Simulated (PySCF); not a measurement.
C3H7BF2O2S (SMILES CS(=O)(=O)CCB(F)F)

The calculation's input:

```
{"job": {"kind": "nmr", "xc": "PBE0", "basis": "pcSseg-1"}, "charge": 0, "multiplicity": 1}
C     -2.573237     0.594832     0.013130
S     -1.179235    -0.557816    -0.154506
O     -0.956706    -0.812144    -1.550756
O     -1.409073    -1.688468     0.701118
C      0.253439     0.368414     0.493124
C      1.454150    -0.552657     0.352525
B      2.831876     0.050762     0.827797
F      3.957691    -0.626010     0.791674
F      2.956910     1.275935     1.296286
H     -3.466723     0.089730    -0.331769
H     -2.668196     0.857786     1.058227
H     -2.368097     1.459954    -0.602883
H      0.355141     1.269952    -0.103033
H      0.042465     0.613399     1.529365
H      1.240698    -1.476066     0.899556
H      1.521296    -0.858660    -0.696300
```

Run with:

```sh
OMP_NUM_THREADS=1 python probes_run.py task.json out
```

Geometry: GFN2-xTB.

Method: PBE0/pcSseg-1, SCF density, gas phase, non-relativistic (PySCF 2.14.0).

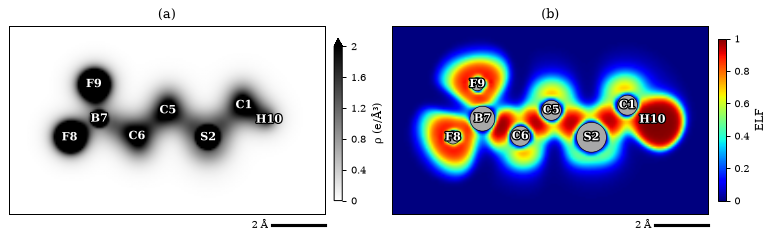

Figure 1. (a) total electron density; (b) electron localisation function on the plane of atoms C6, B7 and F9. Grey discs cover the atomic cores in the ELF map.

Describe what can be read from this map.

Answer. The section cuts through C, S, B, F and H sites. B–F (1.31 Å): the density is about 2.3 e/Å³ at the midpoint; the ELF peaks at about 0.85 between the atoms, as expected for a shared but strongly polarised pair. C–C (1.52 Å): ρ at the midpoint is about 1.6 e/Å³; the ELF peaks at about 0.95 between the atoms (a covalent bond). C–B (1.58 Å): ρ at the midpoint is about 1.4 e/Å³; the ELF peaks at about 1 between the atoms (a covalent bond). C–S (1.82 Å): ρ at the midpoint is about 1.4 e/Å³; the ELF peaks at about 0.95 between the atoms, as expected for localised, covalent bonding. C–H (1.08 Å): the density is about 2 e/Å³ at the midpoint; the ELF climbs to about 1 towards the hydrogen, as it does in any bond to H; a covalent bond by its length. The ELF also peaks beside F8 and F9, away from the bonds: lone-pair regions.

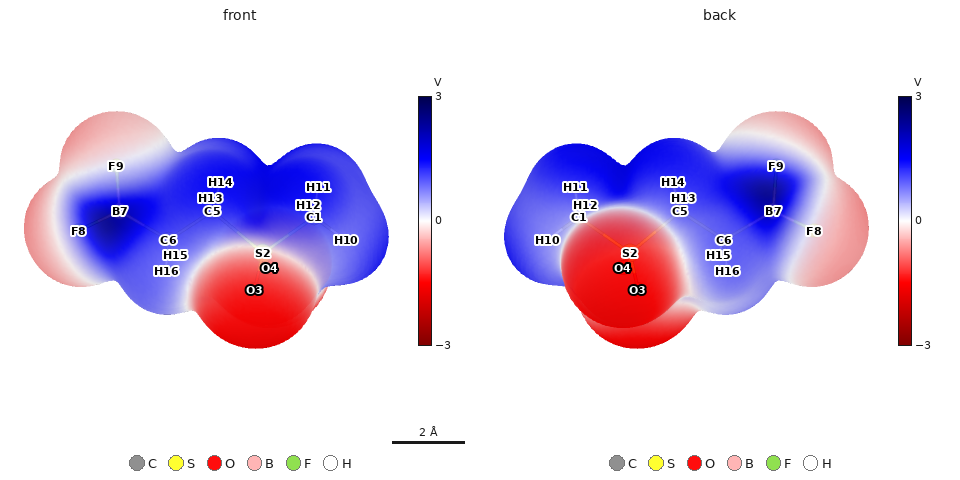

Figure 2. The molecular electrostatic potential painted on the density surface at 0.002 e/bohr³, seen from the front and from behind; red is negative and blue positive.

Which sites attract a positive test charge, and which a negative one?

Answer. A positive charge is drawn to the negative regions and a negative charge to the positive ones. The most negative region (about −1.7 V) lies over O3 and O4, the most positive (about +2.3 V) over B7.

How polar is the molecule by this calculation?

Answer. Its dipole moment is 3.86 D.

Cost: the PBE0/pcSseg-1 NMR shielding run behind this (16 atoms in its input) took 34 s of wall time on one thread of Intel Xeon 6975P-C, with a peak memory of 0.87 GiB. The host was shared with other jobs, which can slow a run.
